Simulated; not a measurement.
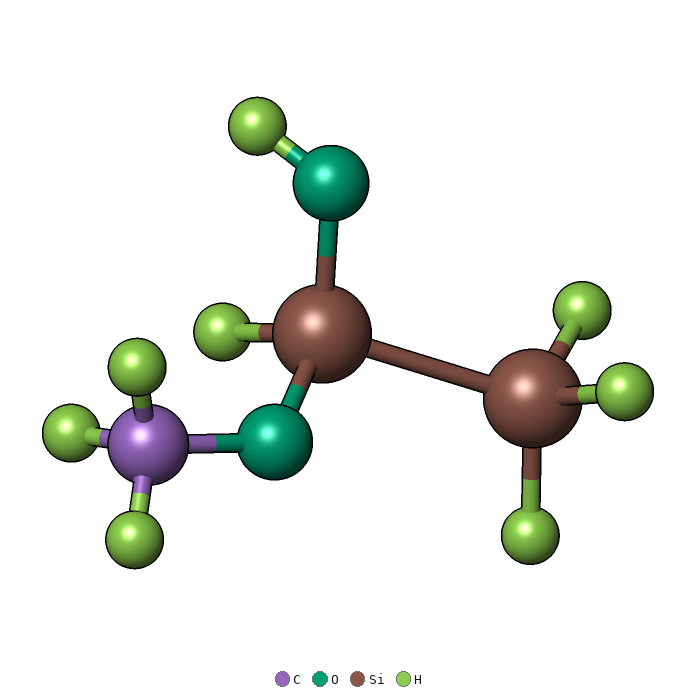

Figure made from data computed with an electronic-structure code.

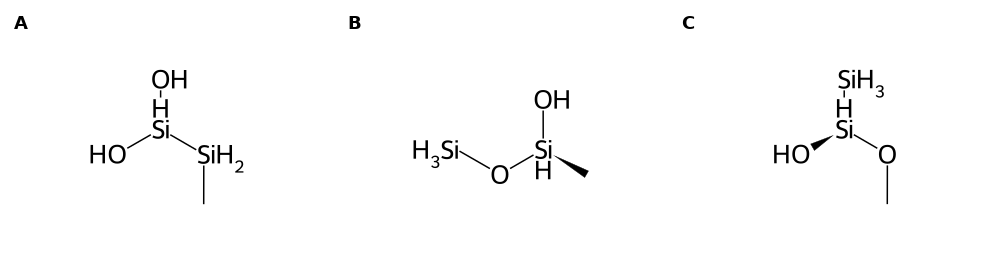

**Which structural formula matches the 3D model?**

C, `CO[Si@@H](O)[SiH3]`.

Cost: 3 timed runs behind this (inputs of 13 atoms) took 36 to 52 s of wall time each, on one NVIDIA H100 GPU, with 2 threads of AMD EPYC 7R13. The hosts and some GPUs were shared, so the times are rough. The program was a development build.
